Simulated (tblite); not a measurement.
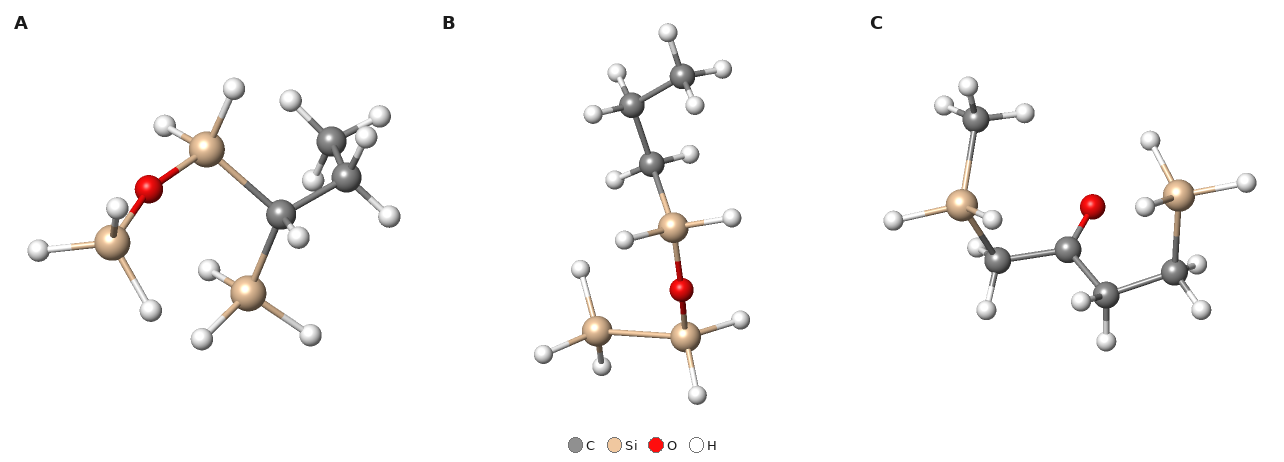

(Drawn from a calculation with tblite.)

```xyz
21
charge 0, multiplicity 1
C    -2.5324    0.9753   -0.5400
C    -1.6770   -0.1063   -1.1832
C    -0.3965   -0.4182   -0.4013
Si   -0.7311   -1.1784    1.3151
Si    0.7884    1.0664   -0.3216
O     2.2399    0.5581    0.1912
Si    3.5318   -0.3616    0.4955
H    -3.4295    1.1510   -1.1310
H    -1.9784    1.9083   -0.4705
H    -2.8350    0.6767    0.4608
H    -2.2751   -1.0178   -1.2788
H    -1.4118    0.2133   -2.1955
H     0.1335   -1.1953   -0.9677
H    -1.7875   -2.1915    1.1788
H    -1.1740   -0.1722    2.2852
H     0.4783   -1.8277    1.8237
H     0.4090    2.0855    0.6573
H     1.0035    1.6452   -1.6515
H     4.0907    0.1684    1.7361
H     4.4408   -0.2083   -0.6394
H     3.1037   -1.7542    0.6364
```

> Which panel shows the molecule in this file?

A. The file holds C3H14OSi3, `CC[C@H]([SiH3])[SiH2]O[SiH3]`.

Timing: 3 timed runs behind this (inputs of 21 to 22 atoms) needed 1 to 1.1 s of wall time each, on one thread of Arm Neoverse V1. The hosts were shared with other jobs, which can slow a run.
